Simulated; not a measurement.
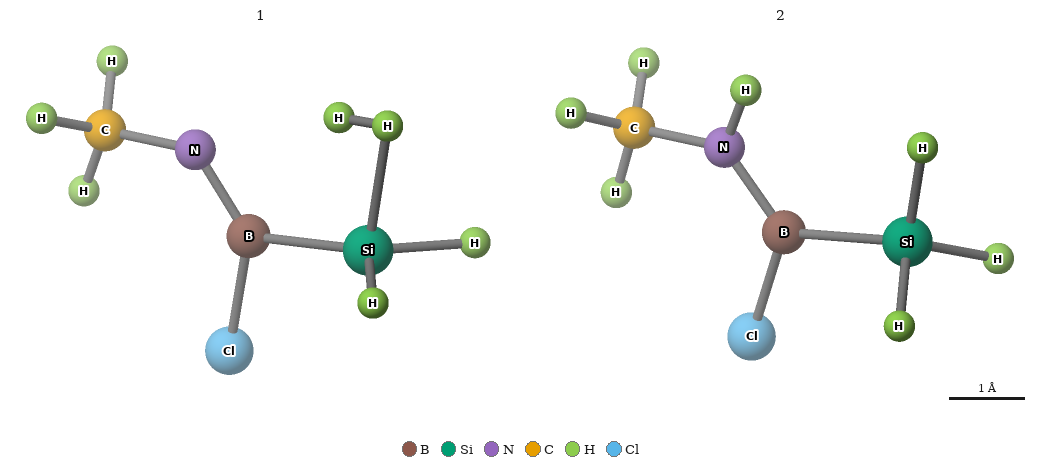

Two geometries of CH7BClNSi (started from a transition state, displaced along its imaginary mode), drawn at one scale. One is the start of a relaxation, the other its converged end. Style: ball-and-stick. Shown at a tilt.

The calculation used RKS PBE0-D4/def2-TZVP. Set-up: force threshold 0.005 eV/Å; at most 200 steps.

### Which of the two is the end point?

Structure 2 is the relaxed one. The atom that moves furthest after the best rigid fit is an H atom (1.79 Å). By element the largest moves are H 1.79 Å, Si 0.37 Å, B 0.29 Å, Cl 0.24 Å, N 0.17 Å, C 0.16 Å. Among the contacts that change: H–H 0.773 → 2.824 Å, H–N 2.529 → 1.008 Å, H–Si 1.897 → 3.014 Å, H–Si 1.933 → 1.494 Å. New bonds form, among them: H–N (2.53 → 1.01 Å). Bonds break, among them: H–H (0.77 → 2.82 Å). Bond angles that change, for instance: B–Si–H 126.7° → 111.1°, B–Si–H 125.6° → 111.0°, N–B–Cl 131.8° → 119.8°. After 18 geometry steps the energy has fallen by 85.0 kcal/mol. Largest force component: 1.4 eV/Å at the start, 0.0031 eV/Å at the end.

Timing: the PBE0-D4/def2-TZVP run behind this (12 atoms in its input) took 45 s (wall time) on 8 threads of Arm Neoverse V1. The command was `dft run in.yaml --threads 8 --pin off --events-out ev --progress --plain --max-ram 19148MiB`. The host was shared with other jobs. The program was a development build.
